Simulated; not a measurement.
**Single-point calculation of Zr$_{3}$O**

Zr$_{3}$O (P-6m2, 4 atoms in the cell), set up with DFT, PBE, plane waves, PAW.

The structure was made by a generator, so it may or may not be a known phase.

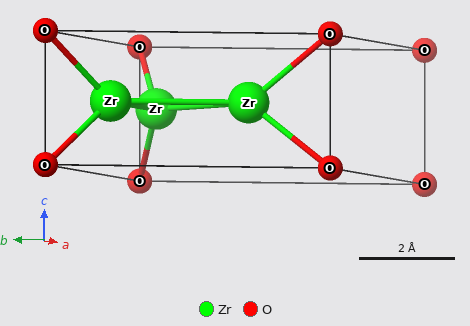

*The input geometry (ball-and-stick view of the cell of the calculation, seen at an oblique angle).*

**Input**
```yaml
crystal:
  lattice:
    - [6.1419303329, 0.0, 0.0]
    - [-3.0709651665, 5.3190676965, 0.0]
    - [0.0, 0.0, 2.8444831507]
  atoms:
    - { symbol: Zr, position: [0.1718900934, 0.8281099066, 0.5] }
    - { symbol: Zr, position: [0.1718900934, 0.3437801867, 0.5] }
    - { symbol: Zr, position: [0.6562198133, 0.8281099066, 0.5] }
    - { symbol: O, position: [0.0, 0.0, 0.0] }
basis:
  ecutwfc: 420
kpoints:
  mp_grid: { grid: [12, 12, 16] }
hamiltonian:
  xc: pbe
scf:
  occupations: { method: gaussian, width: 0.1 }
  max_iter: "yes please"
output:
  forces: true
  eigenvalues: true
  stress: true
```

Run on 1 thread of Arm Neoverse V2, 24 GiB of memory available, shared host.

Run as:
```bash
dft run input.yaml --threads 1 --pin off --max-ram 2560MiB --backend cpu --events-out ev --progress --plain --runs-dir out
```

**Output**
```
Error: YAML parse error: error: line 19 column 13: invalid u64
  --> <input>:19:13
   |
17 | scf:
18 |   occupations: { method: gaussian, width: 0.1 }
19 |   max_iter: "yes please"
   |             ^ invalid u64
20 | output:
21 |   forces: true
   |
```

**Outcome**

- outcome: refused by the program
- space group (tolerance 0.01 Å): P-6m2 (187)

**What went wrong**

The input was spoiled on purpose: a value of the wrong type. The program refused the input: “YAML parse error: error: line 19 column 13: invalid u64 --> <input>:19:13 | 17 | scf: 18 | occupations: { method: gaussian, width: 0.1 } 19 | max_iter: "yes please" | ^ invalid u64 20 | output: 21 | forces: true |”

Run time: the run behind this (4 atoms in its input) lasted 0.02 s of wall time on one thread of Arm Neoverse V2. The machine was shared, and the program was a development build.
